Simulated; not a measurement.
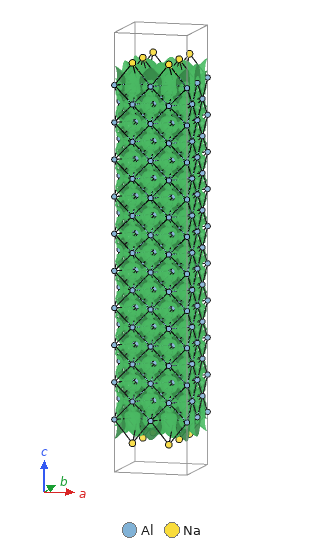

Figure 1: NaAl$_{19}$ (slab). Isosurface of the ELF at 0.55 (green), seen slightly off an axis. Only the valence region is drawn (cores and ρ < 0.01 e/Å³ removed). Sticks mark near contacts.

Theory: DFT PBE, scalar-relativistic, plane waves, PAW.

In a PAW calculation such maps are meaningful between the atoms, not at the nuclei.

### What do the ELF domains correspond to?

At this value the surface marks out sheets that run through the cell in two directions, counted in one cell of 40 atoms. Counts are for one cell; the picture repeats the cell along the surface. Along the contacts the grid gives the following. Al–Al (2.85 Å): the ELF peaks at about 0.65 between the atoms. Na–Al (3.21 Å): the ELF peaks at about 0.80 in the valence shell of Al, 1.1 Å from its nucleus, and is about 0.55 at the midpoint.

### Does the calculation make it a metal, or give it a gap?

It is metallic or semimetallic at this level of theory: no gap opens.

The PBE relaxation behind this (40 atoms in its input) took 71 s of wall time on 8 threads of AMD EPYC 9R45 (Zen 5), with a peak memory of 5.7 GiB. The host was shared with other jobs. The program was a development build.
